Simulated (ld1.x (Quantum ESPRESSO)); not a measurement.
# Pseudopotential generation, with input and output: Cr

System: chromium (Cr, Z = 24), core [Ne], reference valence 3s2 3p6 3d5 4s0 4p0 (an ion of charge +1), valence charge 14.
Method: PAW potential, LDA (PZ), non-relativistic, made with ld1.x (Quantum ESPRESSO) 7.5.

Input:
```
 &input
   title='Cr', zed=24., rel=0, dft='PZ', iswitch=3,
   config='[Ar] 3d5 4s0 4p0',
   nld=3, rlderiv=2.35, eminld=-8.0, emaxld=5.0, deld=0.04
 /
 &inputp
   pseudotype=3, lpaw=.true., tm=.true., lloc=-1, rcloc=1.05,
   nlcc=.true., new_core_ps=.true.,
   which_augfun='PSQ', rmatch_augfun_nc=.true.,
   file_pseudopw='Cr.UPF', file_wfcaegen='ae.wfc', file_wfcncgen='nc.wfc', file_beta='beta', file_chi='chi', file_wfcusgen='us.wfc'
 /
6
3S  1  0   2.00   0.00  1.25  1.60  0.0
4S  2  0   0.00   0.00  1.25  1.60  0.0
3P  2  1   6.00   0.00  1.35  1.40  0.0
4P  3  1   0.00   0.00  1.35  1.40  0.0
3D  3  2   5.00   0.00  1.65  2.15  0.0
3D  3  2   0.00   0.65  1.65  2.15  0.0
 &test
   configts(1)='3s2 3p6 3d5 4s0 4p0'
 /
```

Input of the test run:
```
 &input
   title='Cr', zed=24., rel=0, dft='PZ', iswitch=2,
   config='[Ar] 3d5 4s0 4p0'
 /
 &test
   file_pseudo='Cr.UPF', nconf=10,
   configts(1)='3s2 3p6 3d5 4s0 4p0',
   configts(2)='3s2 3p6 3d5 4s1 4p0',
   configts(3)='3s2 3p6 3d4 4s0 4p0',
   configts(4)='3s2 3p6 3d3 4s0 4p0',
   configts(5)='3s2 3p6 3d6 4s0 4p0',
   configts(6)='3s2 3p6 3d4 4s1 4p1',
   configts(7)='3s1 3p6 3d5 4s1 4p0',
   configts(8)='3s2 3p6 3d4 4s2 4p0',
   configts(9)='3s2 3p6 3d5 4s0 4p0', lsdts(9)=1,
   configts(10)='3s2 3p6 3d5 4s1 4p0', lsdts(10)=1
 /
```

Hardware: 1 CPU thread, shared host.

Launched with:
```bash
ld1.x < Cr.in > Cr.out
```

Output:
```
     Program LD1 v.7.5
     --------------------------- All-electron run ----------------------------

     Cr

     atomic number is 24.00
     dft =PZ   lsd =0 sic =0 latt =0  beta=0.20 tr2=1.0E-14
     Exchange-correlation= PZ
                           (   1   1   0   0   0   0   0)
     mesh =1183 r(mesh) =  99.18097 a.u. xmin = -7.00 dx = 0.01250
     1 Ry =  13.60569312 eV

     n l     nl                  e(Ry)          e(Ha)          e(eV)
     1 0     1S 1( 2.00)      -428.2856      -214.1428     -5827.1221
     2 0     2S 1( 2.00)       -48.7301       -24.3650      -663.0065
     2 1     2P 1( 6.00)       -41.5576       -20.7788      -565.4200
     3 0     3S 1( 2.00)        -5.8164        -2.9082       -79.1363
     3 1     3P 1( 6.00)        -3.8289        -1.9145       -52.0955
     3 2     3D 1( 5.00)        -0.7511        -0.3756       -10.2197
     4 0     4S 1( 0.00)        -0.7369        -0.3684       -10.0257
     4 1     4P 1( 0.00)        -0.4448        -0.2224        -6.0516

     final scf error:  1.8E-15 reached in  26 iterations

     Etot =   -2083.519417 Ry,   -1041.759709 Ha,  -28347.725808 eV

     Ekin =    2080.799825 Ry,    1040.399912 Ha,   28310.723868 eV
     Encl =   -4943.737360 Ry,   -2471.868680 Ha,  -67262.973396 eV
     Eh   =     871.601914 Ry,     435.800957 Ha,   11858.748170 eV
     Exc  =     -92.183797 Ry,     -46.091898 Ha,   -1254.224449 eV

     normalization and overlap integrals

     s(1S/1S) =  1.000000  <r> =   0.0643  <r2> =    0.0055  r(max) =   0.0422
     s(2S/2S) =  1.000000  <r> =   0.2968  <r2> =    0.1040  r(max) =   0.2458
     s(2P/2P) =  1.000000  <r> =   0.2613  <r2> =    0.0840  r(max) =   0.1988
     s(3S/3S) =  1.000000  <r> =   0.9134  <r2> =    0.9651  r(max) =   0.7862
     s(3P/3P) =  1.000000  <r> =   0.9723  <r2> =    1.1192  r(max) =   0.7961
     s(3D/3D) =  1.000000  <r> =   1.4043  <r2> =    2.6794  r(max) =   0.8369
     s(4S/4S) =  1.000000  <r> =   3.0516  <r2> =   10.6440  r(max) =   2.5778
     s(4P/4P) =  1.000000  <r> =   3.8488  <r2> =   17.0597  r(max) =   3.2283

     ------------------------ End of All-electron run ------------------------

     --------------------- Generating PAW atomic setup --------------------

      Generating local potential from pseudized AE potential:
      Matching radius rcloc =   1.0500

      Local pseudo, rcloc= 1.048 Estimated cut-off energy=    22.22 Ry

      Computing core charge for nlcc:

       r > 0.45 : true rho core
      Core charge pseudized with two Bessel functions
      Integrated core pseudo-charge :   6.79
      Wfc-us  3S rcutus= 1.603  Estimated cut-off energy=    21.30 Ry
      Wfc-us  4S rcutus= 1.603  Estimated cut-off energy=    43.94 Ry
      Wfc-us  3P rcutus= 1.415  Estimated cut-off energy=    41.20 Ry
      Wfc-us  4P rcutus= 1.415  Estimated cut-off energy=    73.08 Ry
      Wfc-us  3D rcutus= 2.164  Estimated cut-off energy=    24.86 Ry
      Wfc-us  3D rcutus= 2.164  Estimated cut-off energy=    46.05 Ry

     Required augmentation: PSQ   radius:    2.150000
      Problem with multipole  6  2:  6  2 l3=  0     -0.0000379
      Problem with multipole  6  2:  6  2 l3=  2     -0.0001024
      Problem with multipole  6  2:  6  2 l3=  4     -0.0002763

     Q pseudized with Bessel functions
     Expected ecutrho=     243.5282 due to l1=  1   l2=  2

     Estimated PAW energy = -241.821178 Ryd

     The PAW screened D coefficients
     6.94029     5.36622     0.00000     0.00000     0.00000     0.00000
     5.36622     3.00593     0.00000     0.00000     0.00000     0.00000
     0.00000     0.00000     0.27171     0.43830     0.00000     0.00000
     0.00000     0.00000     0.43830     0.12898     0.00000     0.00000
     0.00000     0.00000     0.00000     0.00000    -0.78659    -0.13665
     0.00000     0.00000     0.00000     0.00000    -0.13665    -1.86285

     The PAW descreened D coefficients (US)
     3.23084     0.30756     0.00000     0.00000     0.00000     0.00000
     0.30756    -0.99528     0.00000     0.00000     0.00000     0.00000
     0.00000     0.00000     3.18144     0.10293     0.00000     0.00000
     0.00000     0.00000     0.10293    -0.23159     0.00000     0.00000
     0.00000     0.00000     0.00000     0.00000     5.71057     3.98786
     0.00000     0.00000     0.00000     0.00000     3.98786   310.65106

     ------------------- End of pseudopotential generation -------------------

     --------------------------- All-electron run ----------------------------

     Cr

     atomic number is 24.00
     dft = SLA  PZ   NOGX NOGC   lsd =0 sic =0 latt =0  beta=0.20 tr2=1.0E-14
     Exchange-correlation=  SLA  PZ   NOGX NOGC
                           (   1   1   0   0   0   0   0)
     mesh =1183 r(mesh) =  99.18097 a.u. xmin = -7.00 dx = 0.01250
     1 Ry =  13.60569312 eV

     n l     nl                  e(Ry)          e(Ha)          e(eV)
     1 0     1S 1( 2.00)      -428.2856      -214.1428     -5827.1221
     2 0     2S 1( 2.00)       -48.7301       -24.3650      -663.0065
     2 1     2P 1( 6.00)       -41.5576       -20.7788      -565.4200
     3 0     3S 1( 2.00)        -5.8164        -2.9082       -79.1363
     3 1     3P 1( 6.00)        -3.8289        -1.9145       -52.0955
     3 2     3D 1( 5.00)        -0.7511        -0.3756       -10.2197
     4 0     4S 1( 0.00)        -0.7369        -0.3684       -10.0257
     4 1     4P 1( 0.00)        -0.4448        -0.2224        -6.0516

     final scf error:  1.8E-15 reached in  26 iterations

     Etot =   -2083.519417 Ry,   -1041.759709 Ha,  -28347.725808 eV

     Ekin =    2080.799825 Ry,    1040.399912 Ha,   28310.723868 eV
     Encl =   -4943.737360 Ry,   -2471.868680 Ha,  -67262.973396 eV
     Eh   =     871.601914 Ry,     435.800957 Ha,   11858.748170 eV
     Exc  =     -92.183797 Ry,     -46.091898 Ha,   -1254.224449 eV

     normalization and overlap integrals

     s(1S/1S) =  1.000000  <r> =   0.0643  <r2> =    0.0055  r(max) =   0.0422
     s(2S/2S) =  1.000000  <r> =   0.2968  <r2> =    0.1040  r(max) =   0.2458
     s(2P/2P) =  1.000000  <r> =   0.2613  <r2> =    0.0840  r(max) =   0.1988
     s(3S/3S) =  1.000000  <r> =   0.9134  <r2> =    0.9651  r(max) =   0.7862
     s(3P/3P) =  1.000000  <r> =   0.9723  <r2> =    1.1192  r(max) =   0.7961
     s(3D/3D) =  1.000000  <r> =   1.4043  <r2> =    2.6794  r(max) =   0.8369
     s(4S/4S) =  1.000000  <r> =   3.0516  <r2> =   10.6440  r(max) =   2.5778
     s(4P/4P) =  1.000000  <r> =   3.8488  <r2> =   17.0597  r(max) =   3.2283

     ------------------------ End of All-electron run ------------------------

     Computing logarithmic derivative in   2.34718
     Computing logarithmic derivative in   2.34718
     Computing the partial wave expansion
     R is outside the sphere for l=    0 j= 0.00
     R is outside the sphere for l=    0 j= 0.00
     R is outside the sphere for l=    1 j= 0.00
     R is outside the sphere for l=    1 j= 0.00
     R is outside the sphere for l=    2 j= 0.00
     R is outside the sphere for l=    2 j= 0.00

     ---------------------- Testing the pseudopotential ----------------------

     Cr

     atomic number is 24.00   valence charge is 14.00
     dft = SLA  PZ   NOGX NOGC   lsd =0 sic =0 latt =0  beta=0.20 tr2=1.0E-14
     mesh =1183 r(mesh) =  99.18097 xmin = -7.00 dx = 0.01250

     n l     nl             e AE (Ry)        e PS (Ry)    De AE-PS (Ry)
     1 0     3S   1( 2.00)       -5.81641       -5.81641       -0.00000
     2 1     3P   1( 6.00)       -3.82895       -3.82895       -0.00000
     3 2     3D   1( 5.00)       -0.75113       -0.75113       -0.00000
     2 0     4S   1( 0.00)       -0.73688       -0.73688       -0.00000
     3 1     4P   1( 0.00)       -0.44478       -0.44478       -0.00000

     eps = 4.3E-18  iter =  4

     Etot =   -2083.519417 Ry,   -1041.759709 Ha,  -28347.725808 eV
     Etotps =  -241.821178 Ry,    -120.910589 Ha,   -3290.144743 eV

     Ekin =     198.624545 Ry,      99.312272 Ha,    2702.424599 eV
     Encl =    -488.386052 Ry,    -244.193026 Ha,   -6644.830755 eV
     Ehrt =     140.124126 Ry,      70.062063 Ha,    1906.485863 eV
     Ecxc =     -92.183797 Ry,     -46.091898 Ha,   -1254.224451 eV
     (Ecc =     -28.918098 Ry,     -14.459049 Ha,    -393.450769 eV)

     ---------------------- End of pseudopotential test ----------------------
```

Output of the test run (extracts):
```
     ---------------------- Testing the pseudopotential ----------------------

     Cr

     atomic number is 24.00   valence charge is 14.00
     dft =SLA  PZ   NOGX NOGC   lsd =0 sic =0 latt =0  beta=0.20 tr2=1.0E-14
     mesh =1183 r(mesh) =  99.18097 xmin = -7.00 dx = 0.01250

     n l     nl             e AE (Ry)        e PS (Ry)    De AE-PS (Ry)
     1 0     3S   1( 2.00)       -5.81641       -5.81641       -0.00000
     2 1     3P   1( 6.00)       -3.82895       -3.82895       -0.00000
     3 2     3D   1( 5.00)       -0.75113       -0.75113       -0.00000
     2 0     4S   1( 0.00)       -0.73688       -0.73688       -0.00000
     3 1     4P   1( 0.00)       -0.44478       -0.44478       -0.00000

     eps = 4.2E-18  iter =  4

     Etot =   -2083.519417 Ry,   -1041.759709 Ha,  -28347.725808 eV
     Etotps =  -241.821178 Ry,    -120.910589 Ha,   -3290.144743 eV

     Ekin =     198.624545 Ry,      99.312272 Ha,    2702.424599 eV
     Encl =    -488.386052 Ry,    -244.193026 Ha,   -6644.830755 eV
     Ehrt =     140.124126 Ry,      70.062063 Ha,    1906.485863 eV
     Ecxc =     -92.183797 Ry,     -46.091898 Ha,   -1254.224451 eV
     (Ecc =     -28.918098 Ry,     -14.459049 Ha,    -393.450769 eV)

     ---------------------- End of pseudopotential test ----------------------

     ---------------------- Testing the pseudopotential ----------------------

     Cr

     atomic number is 24.00   valence charge is 14.00
     dft =SLA  PZ   NOGX NOGC   lsd =0 sic =0 latt =0  beta=0.20 tr2=1.0E-14
     mesh =1183 r(mesh) =  99.18097 xmin = -7.00 dx = 0.01250

     n l     nl             e AE (Ry)        e PS (Ry)    De AE-PS (Ry)
     1 0     3S   1( 2.00)       -5.29801       -5.29866        0.00065
     2 1     3P   1( 6.00)       -3.30830       -3.30884        0.00054
     3 2     3D   1( 5.00)       -0.23631       -0.23658        0.00028
     2 0     4S   1( 1.00)       -0.30156       -0.30142       -0.00014
     3 1     4P   1( 0.00)       -0.07926       -0.07919       -0.00007

     eps = 3.0E-15  iter = 13

     Etot =   -2084.034986 Ry,   -1042.017493 Ha,  -28354.740472 eV
     Etotps =  -242.336670 Ry,    -121.168335 Ha,   -3297.158362 eV
     dEtot_ae =      -0.515568 Ry
     dEtot_ps =      -0.515491 Ry,   Delta E=      -0.000077 Ry

     Ekin =     199.233398 Ry,      99.616699 Ha,    2710.708471 eV
     Encl =    -496.266156 Ry,    -248.133078 Ha,   -6752.045024 eV
     Ehrt =     147.141911 Ry,      73.570956 Ha,    2001.967688 eV
     Ecxc =     -92.445823 Ry,     -46.222911 Ha,   -1257.789496 eV
     (Ecc =     -28.918098 Ry,     -14.459049 Ha,    -393.450769 eV)

     ---------------------- End of pseudopotential test ----------------------
```

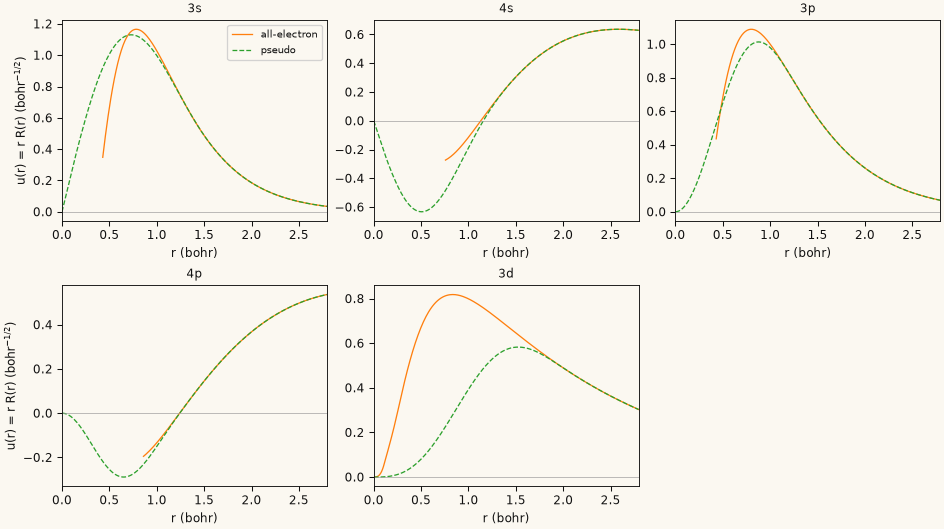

Figure 1. Partial waves u(r) = r R(r), all-electron (solid) and pseudo (dashed). The innermost oscillations of some all-electron curves aren't drawn. Reference configuration 3s2 3p6 3d5 4s0 4p0.

- Matching radii: 3s at 1.60 bohr; 4s at 1.60 bohr; 3p at 1.40 bohr; 4p at 1.40 bohr; 3d at 2.15 bohr. The curves merge smoothly, so the plot gives these only roughly.
- Nodes of the pseudo-waves: 3s has no node; 4s has a node at about 1.2 bohr; 3p has no node; 4p has a node at about 1.2 bohr; 3d has no node. A node in 4s and 4p is allowed, since a lower shell of the same l is also in the valence. The potential isn't sound: its overlap operator has a negative eigenvalue, -0.75. The p and d channels couldn't be tested for ghost states or cutoffs, since the overlap operator isn't positive definite there.

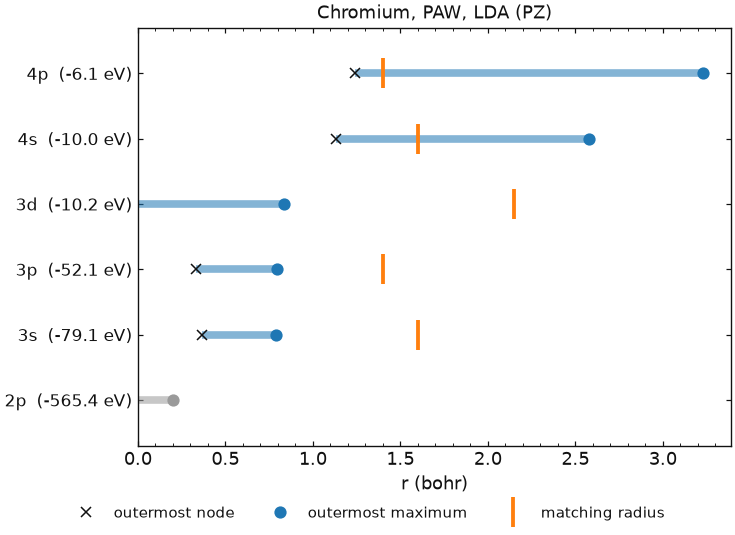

Figure 2. Outer shells of the all-electron reference atom: each bar runs from the outermost node (or the nucleus) to the outermost maximum of u(r); the tick is the radius chosen for the pseudo-wave. Shells without a tick have no pseudo-wave of their own. Levels, nodes and maxima are from ld1.x, non-relativistic.

- Radii against the shells: 3s: 1.60 bohr, outside the maximum; 3p: 1.40 bohr, outside the maximum; 3d: 2.15 bohr, outside the maximum; 4s: 1.60 bohr, between node and maximum; 4p: 1.40 bohr, between node and maximum.

Summary:

- outcome: generated, but the overlap operator is not positive, so unusable
- configuration tests: test run stopped at test 2 of 9 (negative rho)
- lowest eigenvalue of the overlap operator S in a Bessel basis (separate test): -0.75 (d channel); it is negative, so in a basis up to 400 Ry S is not positive definite
- density cutoff estimated by the generator: 244 Ry
- largest excitation error among the tests solved: -1.0 meV (all-electron minus pseudo) for 3s2 3p6 3d5 4s1 4p0
- range over which the phases arctan(r u′/u) at the test radius agree within 0.05 rad (a looser test near the poles than one of phase shifts): s: over the whole range computed; p: over the whole range computed; d: not judged
- wall time: 0.93 s

Notes:

The p and d channels couldn't be tested for ghost states or cutoffs, since the overlap operator isn't positive definite there.
